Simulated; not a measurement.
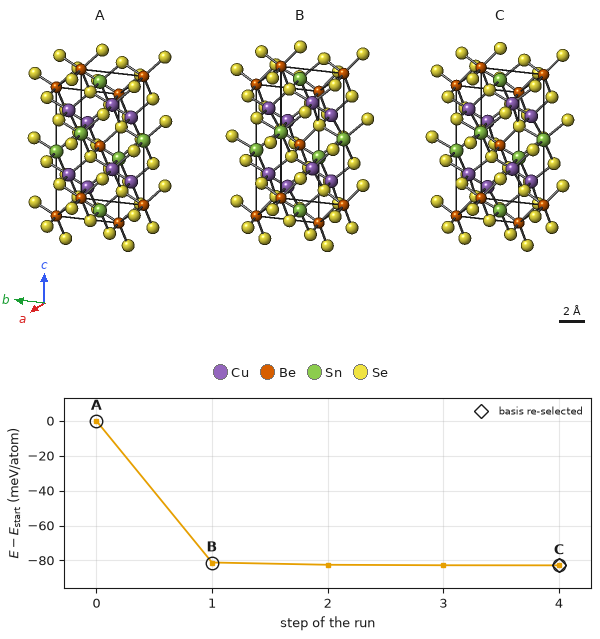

Frames of a relaxation of a crystal of BeCu2SnSe4 (built on the stannite type), marked on the history of the run. A ball-and-stick model of the conventional cell (2 times the calculation's cell), seen from a free direction. Lengths and directions refer to the drawn axes.

Theory: DFT, PBEsol, plane waves, PAW. (plane-wave cutoff 420 eV; k-point mesh 6 × 6 × 6; occupations fermi dirac; smearing width 0.03 eV; no spin polarisation; cell and atoms relaxed; force threshold 0.01 eV/Å; at most 120 steps)

> What happens along the run?

The largest moves relative to the cell, 0.18 Å, are those of Se atoms. Sn and Be and Cu stay in place. The volume changes by +1.2 %, with a = b 5.503 → 5.501 Å (0.0 %), c 11.006 → 11.149 Å (+1.3 %). Among the contacts that change: Se–Sn 2.434 → 2.604 Å, Be–Se 2.371 → 2.246 Å, Cu–Se 2.364 → 2.375 Å. Among the angles between lasting bonds that change: Se–Be–Se 107.1° → 100.1°, Cu–Se–Be 110.5° → 115.8°, Cu–Se–Sn 108.4° → 103.6°. The space group stays I-42m (No. 121). Over 3 accepted moves (4 points after the start) the energy falls by 82.8 meV per atom. Largest force component: 1.3 eV/Å at the start, 0.0024 eV/Å at the end. The pressure goes from 3.62 to −0.04 GPa. The SCF was repeated once at an unchanged geometry on a basis and grid sized afresh for the cell, which shifted the energy by 0.1 meV per atom at most. Energy changes below include the shifts from bases selected anew. From step 0 to 1: Se atoms move most (0.18 Å), volume +2.3 %, energy −81.2 meV per atom. From step 1 to 4: Se atoms move most (0.02 Å), volume −1.1 %, energy −1.6 meV per atom.

```csv
step,"E − E(0), meV/atom","largest force component, eV/Å","pressure, GPa","volume, Å³/atom",note
0,0.00,1.3257,3.62,20.832,
1,-81.20,0.1636,-0.71,21.319,
2,-82.50,0.0742,0.20,21.003,
3,-82.78,0.0022,-0.03,21.084,
4,-82.83,0.0024,-0.04,21.084,"same geometry, new basis"
```

The PBEsol relaxation behind this (8 atoms in its input) took 35 s of wall time on 4 threads of Arm Neoverse V2, with a peak memory of 0.76 GiB. Launch command: `dft run input.yaml --threads 4 --pin off --max-ram 4608MiB --backend cpu --events-out ev --progress --plain --runs-dir out`. The host was shared, so the time is rough. The program was a development build.
